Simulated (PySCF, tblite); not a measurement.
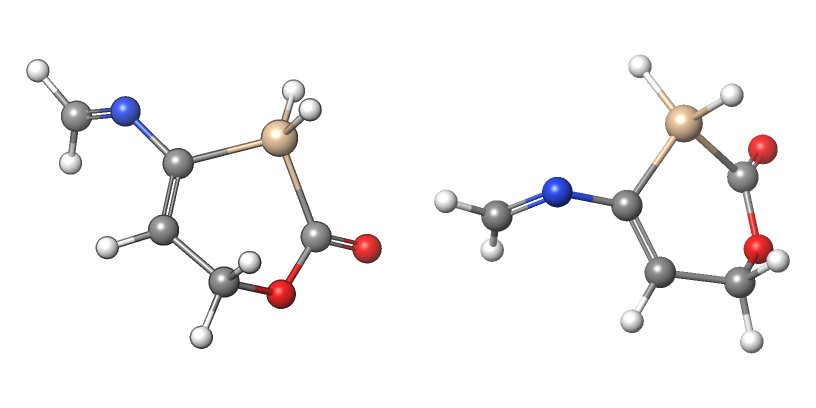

The same structure drawn twice, from different directions. Colours: carbon grey, nitrogen blue, oxygen red, silicon light orange, hydrogen white.

Computed geometry: GFN2-xTB optimisation. A GFN2-xTB frequency run at this geometry shows a minimum.

Question: What is the molecular formula?

Answer: C₅H₇NO₂Si, 16 atoms: 5 carbon, 7 hydrogen, 1 nitrogen, 2 oxygen and 1 silicon.

Question: Count the bonded pairs by element.

Answer: 5 C–H, 3 C–O, 2 C–N, 2 C–C, 2 C–Si, 2 Si–H.

Question: Name some functional groups or characteristic bonds that it holds.

Answer: Among them: alkene, imine, Si–H bond.

More results for the same structure follow; atom numbers are the same in all pictures, views and colours differ.

Shape

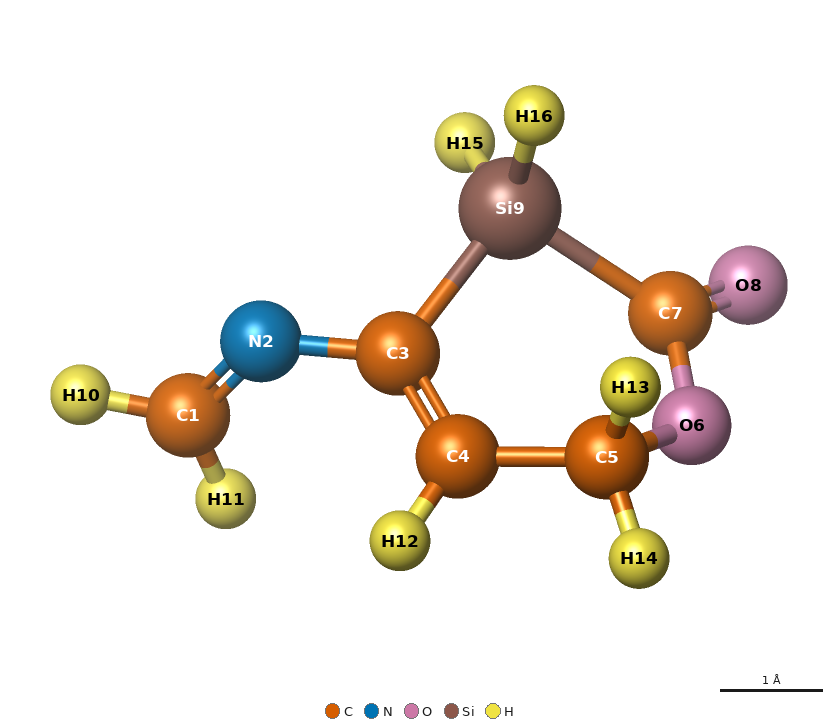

The atoms are numbered. A GFN2-xTB frequency run at this geometry shows a minimum.

What are the angles C1–N2–C3, N2–C1–H11, C3–C4–C5, C3–C4–H12, C3–Si9–H15, C3–Si9–H16, C4–C3–Si9, C4–C5–H13, C4–C5–H14, C5–C4–H12, C5–O6–C7, C7–Si9–H16?

```tsv
angle	degrees
C1–N2–C3	126.1
N2–C1–H11	124.3
C3–C4–C5	122.0
C3–C4–H12	121.3
C3–Si9–H15	113.8
C3–Si9–H16	110.3
C4–C3–Si9	117.0
C4–C5–H13	110.4
C4–C5–H14	110.1
C5–C4–H12	116.6
C5–O6–C7	120.5
C7–Si9–H16	110.0
```

Ring current

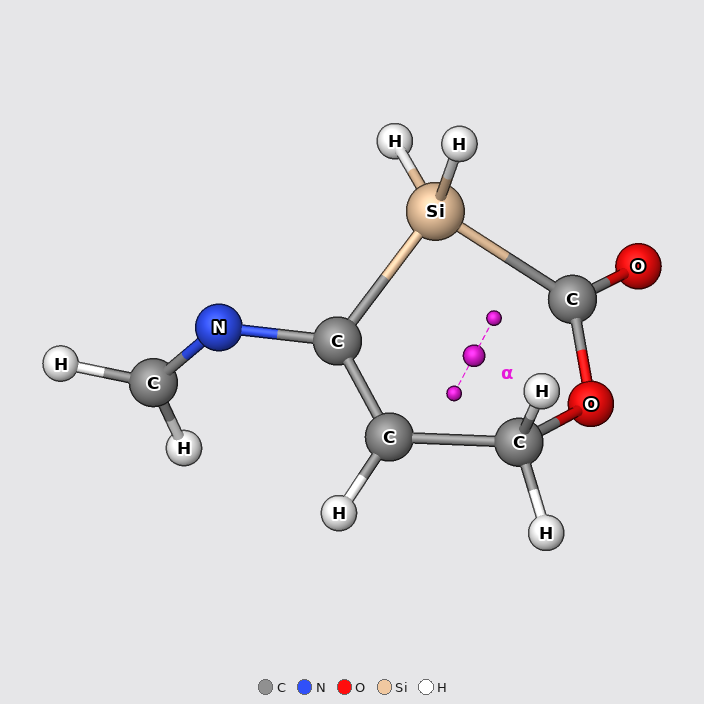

The small points mark where nucleus-independent chemical shifts (NICS) were computed: at the centre of each lettered ring and 1 Å above and below it. A GFN2-xTB frequency run at this geometry shows a minimum. Method: GIAO PBE0/pcSseg-1 NMR shielding, non-relativistic, gas phase (PySCF 2.14.0).

Give NICS(0), NICS(1) and the out-of-plane component NICS(1)zz for each ring (means of the two sides).

```
ring  members  NICS(0)  NICS(1)  NICS(1)zz
   α    C4OSi     −0.9     −1.9        0.3
```

Values in ppm.

Question: What do the values say about the ring currents?

Answer: Ring α: weak, as in a non-aromatic ring. NICS is one index among several.

NMR shielding

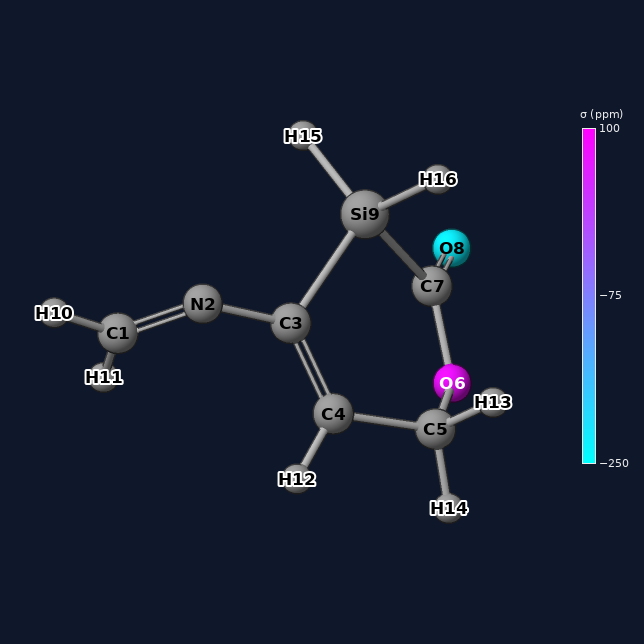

Atoms are coloured by their isotropic NMR shieldings (O only, the others grey). A GFN2-xTB frequency run at this geometry shows a minimum. Properties computed with GIAO PBE0/pcSseg-1 NMR shielding, non-relativistic, gas phase (PySCF 2.14.0).

Give the isotropic NMR shieldings of the O atoms atom by atom.

```tsv
atom	σ (ppm)
O6	75.9
O8	−230.8
```

Polarisability

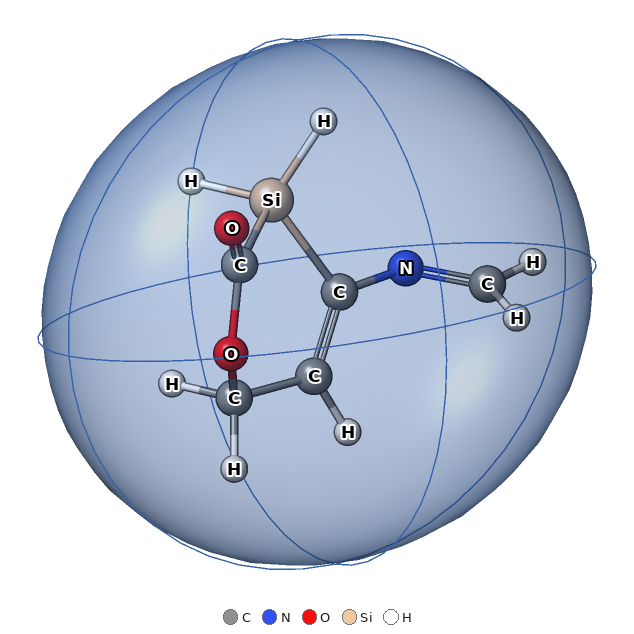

The ellipsoid shows the static dipole polarisability: its half-axes are proportional to the principal values. A GFN2-xTB frequency run at this geometry shows a minimum. Method: ωB97X-D/def2-SVPD (PySCF 2.14.0).

Question: How large and how anisotropic is the polarisability?

Answer: Principal values 78.3, 99.4, 116.2 bohr³; mean 97.9 bohr³ (14.51 Å³); anisotropy 32.9 bohr³, so the longest axis is 1.48 times the shortest.

Excitation

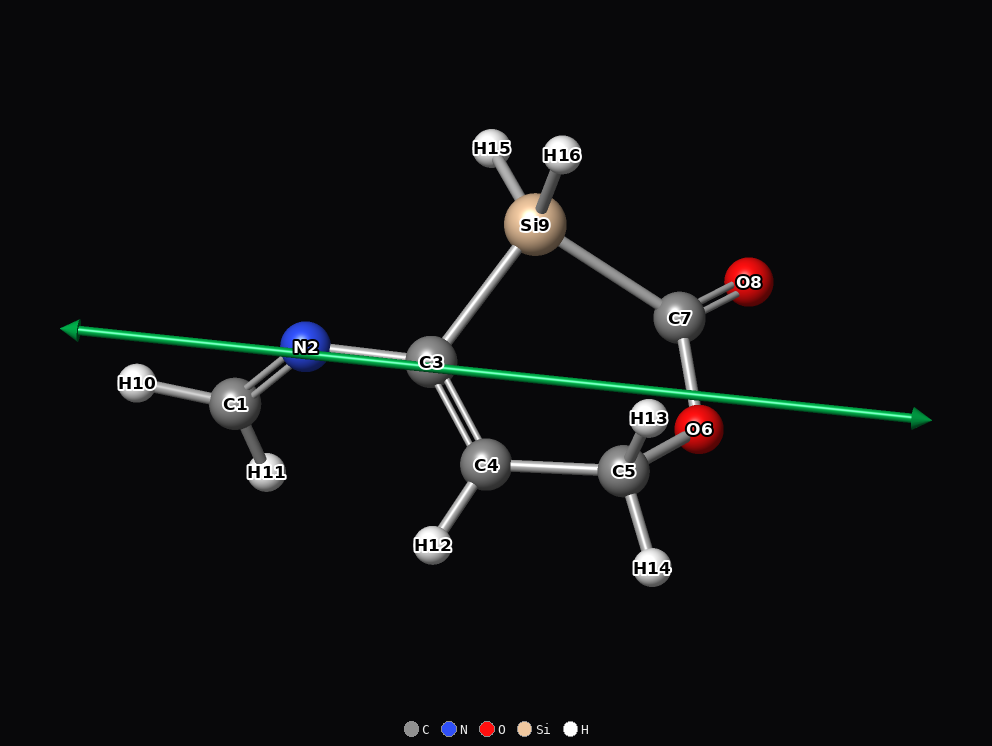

The double arrow shows the direction of the transition dipole to excited singlet state 6 (its length means nothing). A GFN2-xTB frequency run at this geometry shows a minimum. Method: TDDFT ωB97X-D/def2-SVPD, vertical, gas phase, core orbitals frozen in the response (PySCF 2.14.0).

Question: How is the transition polarised?

Answer: Nearly parallel to the C4–C5 bond.

Question: Give its energy, strength and character.

Answer: 6.61 eV (188 nm), oscillator strength 0.083, of mixed character, with the largest part HOMO−3 → LUMO (weight 0.42); transition dipole 1.82 D.

The geometry is semi-empirical. Around Si such bond lengths and angles can be off by a tenth of an ångström or more and by several degrees, and values that hang on the shape move with them.

Wall times with 16 atoms in the input: PBE0/pcSseg-1 NMR shielding in PySCF, 30 s; TDDFT wB97X-D/def2-SVPD in PySCF, 70 s. They ran on one thread of Arm Neoverse V2. The hosts were shared with other jobs, which can slow a run.
